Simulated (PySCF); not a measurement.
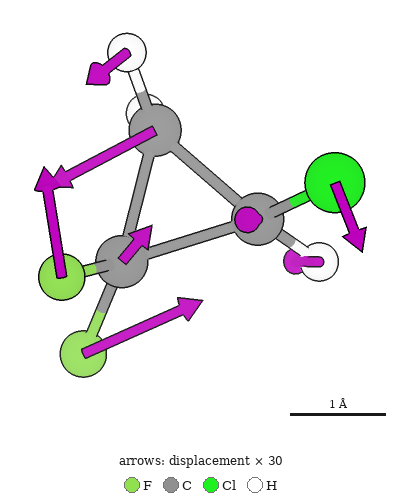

This is a relaxation of C$_{3}$H$_{3}$ClF$_{2}$. The starting structure is drawn; purple arrows show the displacements, magnified 30 times. The two geometries are superimposed by the best rigid fit.

Style: ball-and-stick. Shown at a tilt.

The start comes from GFN2-xTB. Its atoms were then displaced at random by about 0.01 Å.

Level of theory: PySCF, PBE0-D3(BJ)/def2-TZVP geometry optimisation, gas phase. 

What did the optimiser do to the structure, and how much energy did it gain?

The energy falls by 7.87 kJ/mol in 7 geometry steps. An F atom moves most after the best rigid fit: 0.047 Å. By element the largest moves are F 0.047 Å, C 0.043 Å, H 0.030 Å, Cl 0.027 Å. Near-neighbour distances that change, for instance: C–C 1.515 → 1.475 Å, C–H 1.051 → 1.082 Å, C–C 1.499 → 1.479 Å, C–C 1.506 → 1.526 Å. Bond angles that change, for instance: C–C–H 120.0° → 117.1°, C–C–H 119.2° → 116.5°, C–C–Cl 117.8° → 120.2°.

Cost: the PBE0-D3(BJ)/def2-TZVP geometry optimisation behind this (9 atoms in its input) took 6.3 min (wall time) on 2 threads of Intel Xeon at 2.5 GHz, with a peak memory of 1 GiB. The host was shared with other jobs.
